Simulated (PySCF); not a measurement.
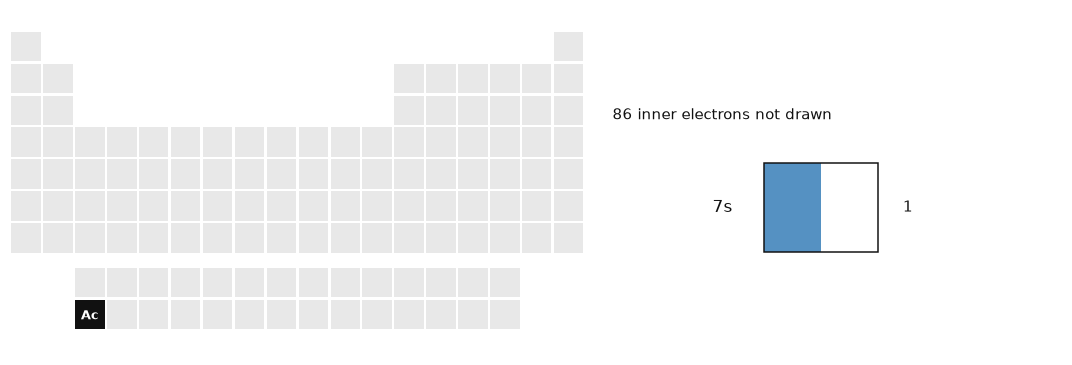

Left, the place of actinium in the periodic table; right, the outer shells of the nominal configuration: a box for each of the 2l + 1 orbitals, shaded by the share of the shell that is filled, with the electron count at the right.

# Atomic calculation, with input and output: Ac²⁺

System: Ac²⁺, configuration 1s2 2s2 2p6 3s2 3p6 3d10 4s2 4p6 4d10 4f14 5s2 5p6 5d10 6s2 6p6 7s1, multiplicity 2.
Method: unrestricted CAM-B3LYP, cc-pVDZ-X2C, spin-free X2C-1e, Gaussian nucleus (PySCF).

## Input file
```python
from pyscf import gto, scf, dft, mp, cc
import basis_set_exchange as bse
mol = gto.M(atom="Ac 0 0 0", charge=2, spin=1, symmetry="D2h",
            basis=gto.basis.parse(bse.get_basis("cc-pVDZ-X2C", elements=["Ac"], fmt="nwchem")),
            nucmod="G")
mf = dft.UKS(mol, xc="CAMB3LYP").sfx2c1e()
mf.irrep_nelec = {'Ag': (13, 12), 'B1g': (3, 3), 'B2g': (3, 3), 'B3g': (3, 3), 'Au': (1, 1), 'B1u': (7, 7), 'B2u': (7, 7), 'B3u': (7, 7)}
mf.kernel()
```

The script is an equivalent of what the driver set up; the driver started from orbitals of its own, so the log can be shorter than this script's would be, and it computed the properties (radii, ⟨L²⟩, response) afterwards. It held the occupations shell by shell, which the script's counts by irreducible representation don't always enforce.

## Output (extracts)
```
damping factor = 0
level_shift factor = 0
DIIS = <class 'pyscf.scf.diis.CDIIS'>
diis_start_cycle = 1
diis_space = 10
diis_damp = 0
SCF conv_tol = 1e-09
SCF conv_tol_grad = None
number electrons alpha = 44  beta = 43
XC functionals = CAMB3LYP
    T. Yanai, D. P. Tew, and N. C. Handy.,  Chem. Phys. Lett. 393, 51 (2004)
cycle= 1 E= -25709.1711697057  delta_E= -0.00559  |g|= 0.0152  |ddm|= 0.212
cycle= 2 E= -25709.171259844  delta_E= -9.01e-05  |g|= 0.00454  |ddm|= 0.106
cycle= 3 E= -25709.1712663888  delta_E= -6.54e-06  |g|= 0.00137  |ddm|= 0.0235
cycle= 4 E= -25709.1712669422  delta_E= -5.53e-07  |g|= 0.000114  |ddm|= 0.00994
cycle= 5 E= -25709.1712669688  delta_E= -2.67e-08  |g|= 5.67e-06  |ddm|= 0.00441
cycle= 6 E= -25709.1712669689  delta_E= -3.64e-11  |g|= 4.46e-07  |ddm|= 0.000188
converged SCF energy = -25709.1712669689  <S^2> = 0.75018592  2S+1 = 2.0001859
```

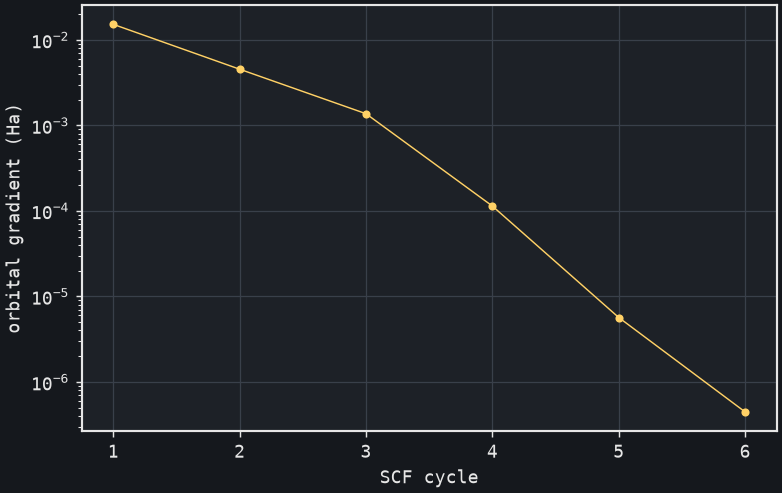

Convergence: orbital gradient against the SCF cycle. The residual falls at every step. It goes from 0.015 to 4.5×10⁻⁷ in 6 steps.

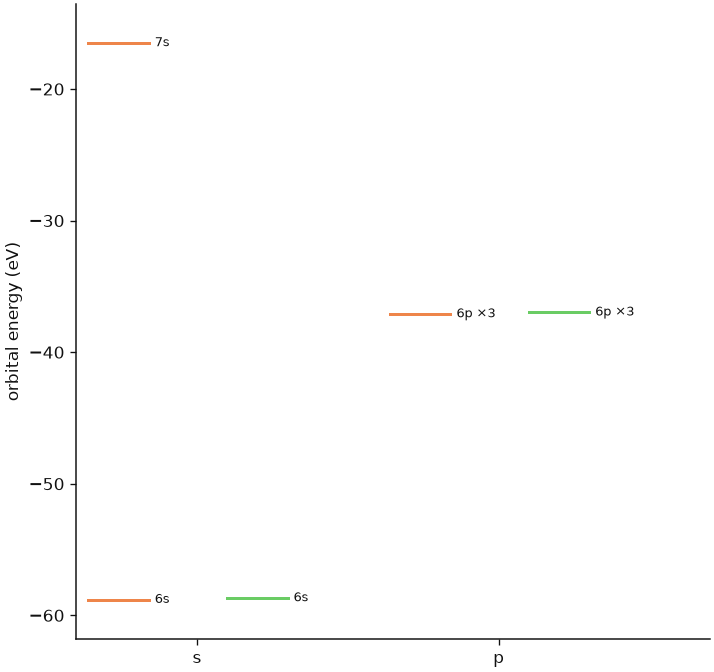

Orbital energies of the mean field, from the top down to −58.8 eV, by angular momentum, α spin at the left of each column and β at the right; ×n counts the orbitals under one label. The highest filled orbital is 7s α at −16.5 eV, the lowest empty one s β at −12.9 eV.

## Key numbers

- outcome: converged
- total energy: −25709.1713 hartree
- ⟨S²⟩: 0.750
- SCF iterations: 6
- hardware: 1 CPU thread, shared host
- CPU time: 26 s (integrals apart)
